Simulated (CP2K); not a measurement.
**C3H5F (allyl fluoride) at GFN1-xTB**

What is the vertical ionisation energy of C3H5F (allyl fluoride) at GFN1-xTB? 

Program for the calculation: CP2K 2026.2.

3 further runs of the same task are left out: 1 that didn't finish, 2 set aside as unsound or not needed.

### Step 1. The structure to begin with

The species is C3H5F (9 atoms), meant as a singlet with charge 0. As SMILES, `C=CCF`. The shape is that of a PBE0-D4/def2-TZVP optimisation. This is one conformer, not always the lowest.

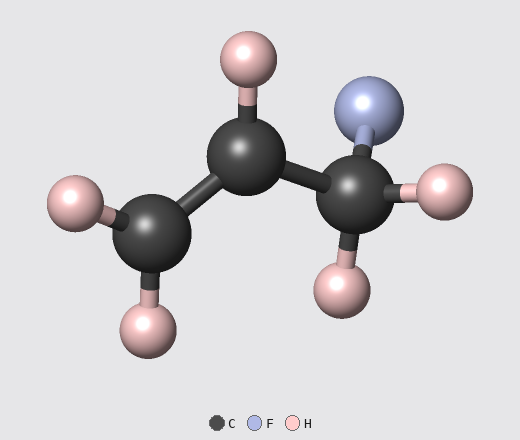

Viewed from a chosen angle; carbon dark grey, fluorine light blue, hydrogen pink.

### Step 2. A single-point energy at GFN1-xTB

molecule.pdb reads:

```
HETATM    1 C    MOL A   1      -0.578   1.122  -0.608  1.00  0.00           C
HETATM    2 C    MOL A   1       0.352   0.215  -0.353  1.00  0.00           C
HETATM    3 C    MOL A   1       0.200  -0.853   0.668  1.00  0.00           C
HETATM    4 F    MOL A   1       0.430  -2.098   0.102  1.00  0.00           F
HETATM    5 H    MOL A   1      -0.422   1.909  -1.337  1.00  0.00           H
HETATM    6 H    MOL A   1      -1.532   1.114  -0.089  1.00  0.00           H
HETATM    7 H    MOL A   1       1.300   0.231  -0.886  1.00  0.00           H
HETATM    8 H    MOL A   1       0.930  -0.731   1.477  1.00  0.00           H
HETATM    9 H    MOL A   1      -0.807  -0.852   1.095  1.00  0.00           H
END
```

calc.inp reads:

```
&force_eval
  method QUICKSTEP
  &dft
    charge 0
    multiplicity 1
    &qs
      method XTB
      eps_default 1.0E-10
      &xtb
        gfn_type TBLITE
        &tblite
          method GFN1
        &end tblite
        check_atomic_charges F
      &end xtb
    &end qs
    &poisson
      periodic NONE
      poisson_solver ANALYTIC
    &end poisson
    &scf
      scf_guess ATOMIC
      eps_scf 1.0E-07
      max_scf 150
      added_mos 8
      &diagonalization
        algorithm STANDARD
      &end diagonalization
      &mixing
        method DIRECT_P_MIXING
        alpha 0.4
      &end mixing
      &smear ON
        method FERMI_DIRAC
        electronic_temperature [K] 300
      &end smear
    &end scf
    &print
      &moments
        periodic F
        reference COM
        max_moment 1
      &end moments
      &mo ON
        energies T
        occupation_numbers T
        ndigits 6
        &each
          qs_scf 0
        &end each
        add_last NUMERIC
      &end mo
      &hirshfeld OFF
      &end hirshfeld
    &end print
  &end dft
  &subsys
    &cell
      abc [angstrom] 14.8 16 14.8
      periodic NONE
    &end cell
    &topology
      coord_file_name molecule.pdb
      coord_file_format PDB
      conn_file_format OFF
      &center_coordinates
      &end center_coordinates
    &end topology
  &end subsys
&end force_eval

&global
  project calc
  run_type ENERGY
  print_level MEDIUM
&end global
```

On the command line:

```
OMP_NUM_THREADS=1 cp2k.psmp -i calc.inp > calc.out 2>&1
```

Output (excerpt; [...] marks lines left out):

```text
CP2K| version string:                                       CP2K version 2026.2
[...]
 GLOBAL| Method name                                                        CP2K
[...]
 GLOBAL| Run type                                                         ENERGY
[...]
                             - Atoms:                                          9
[...]
                             - Spherical basis functions:                     26
[...]
 Number of electrons:                                                         24
[...]
  *** SCF run converged in    12 steps ***
[...]
  Fermi energy:                                                -0.29548494188941
[...]
 TB_DIPOLE| Moment [Debye]         -0.29319753       2.02635919       0.72456801
 TB_DIPOLE| Derivative [a.u.]       0.00000000       0.00000000       0.00000000
[...]
 ENERGY| Total FORCE_EVAL ( QS ) energy [hartree]            -14.144170616604903
[...]
```

Wall time 1.2 s (1 thread of AMD EPYC 7R43 (Zen 3), shared host); peak memory 0.21 GiB.

### Step 3. The doublet cation

molecule.pdb is that of step 2.

mol.inp reads:

```
&FORCE_EVAL
    METHOD QUICKSTEP
    &DFT
        CHARGE 1
        MULTIPLICITY 2
        LSD T
        &QS
            METHOD XTB
            EPS_DEFAULT 1.0E-10
            &XTB
                GFN_TYPE TBLITE
                &TBLITE
                    METHOD GFN1
                &END TBLITE
                CHECK_ATOMIC_CHARGES F
            &END XTB
        &END QS
        &POISSON
            PERIODIC NONE
            POISSON_SOLVER ANALYTIC
        &END POISSON
        &SCF
            SCF_GUESS ATOMIC
            EPS_SCF 1.0E-07
            MAX_SCF 150
            ADDED_MOS 8
            &DIAGONALIZATION
                ALGORITHM STANDARD
            &END DIAGONALIZATION
            &MIXING
                METHOD DIRECT_P_MIXING
                ALPHA 0.4
            &END MIXING
            &SMEAR ON
                METHOD FERMI_DIRAC
                ELECTRONIC_TEMPERATURE [K] 300
                FIXED_MAGNETIC_MOMENT 1.0
            &END SMEAR
        &END SCF
        &PRINT
            &MOMENTS
                PERIODIC F
                REFERENCE COM
                MAX_MOMENT 1
            &END MOMENTS
            &MO ON
                ENERGIES T
                OCCUPATION_NUMBERS T
                NDIGITS 6
                &EACH
                    QS_SCF 0
                &END EACH
                ADD_LAST NUMERIC
            &END MO
            &HIRSHFELD OFF
            &END HIRSHFELD
        &END PRINT
    &END DFT
    &SUBSYS
        &CELL
            ABC 14.8 16 14.8
            PERIODIC NONE
        &END CELL
        &TOPOLOGY
            COORD_FILE_NAME molecule.pdb
            COORD_FILE_FORMAT PDB
            CONN_FILE_FORMAT OFF
            &CENTER_COORDINATES
            &END CENTER_COORDINATES
        &END TOPOLOGY
    &END SUBSYS
&END FORCE_EVAL
&GLOBAL
    PROJECT mol
    RUN_TYPE ENERGY
    PRINT_LEVEL MEDIUM
&END GLOBAL
```

On the command line:

```
OMP_NUM_THREADS=1 cp2k.psmp -i mol.inp -o mol.out
```

Output (excerpt; [...] marks lines left out):

```text
CP2K| version string:                                       CP2K version 2026.2
[...]
 GLOBAL| Method name                                                        CP2K
[...]
 GLOBAL| Run type                                                         ENERGY
[...]
                             - Atoms:                                          9
[...]
                             - Spherical basis functions:                     26
[...]
 Number of electrons:                                                         12
[...]
  *** SCF run converged in    24 steps ***
[...]
  Fermi energy:                                                -0.65033414498473
[...]
 TB_DIPOLE| Moment [Debye]         -0.81936296       4.73016256       0.73661584
 TB_DIPOLE| Derivative [a.u.]       0.00000000       0.00000000       0.00000000
[...]
 ENERGY| Total FORCE_EVAL ( QS ) energy [hartree]            -13.554915779025206
[...]
```

It took 1.2 s on 1 thread of AMD EPYC 7R43 (Zen 3), shared host; peak memory 0.21 GiB.

### Step 4. Summary of results

At GFN1-xTB:

| quantity | value |
| --- | --- |
| singlet C3H5F: total energy | -14.14417 Eh |
| singlet C3H5F: dipole moment (from atomic charges alone) | 2.17 D |
| singlet C3H5F: HOMO energy | -12.47 eV |
| singlet C3H5F: LUMO energy | -7.14 eV |
| singlet C3H5F: HOMO–LUMO gap | 5.32 eV |
| doublet cation: total energy | -13.55492 Eh |
| doublet cation: HOMO energy (highest over α and β) | -19.88 eV |
| doublet cation: LUMO energy (lowest over α and β) | -19.54 eV |
| vertical ionisation energy (to the doublet cation) | 16.034 eV |

The vertical ionisation energy comes to 16.03 eV (370 kcal/mol). No empirical shift is applied, and without it xTB methods put this difference several eV too high. The dipole (singlet C3H5F) comes from point charges on the atoms alone, without atomic dipoles, so it is partial.
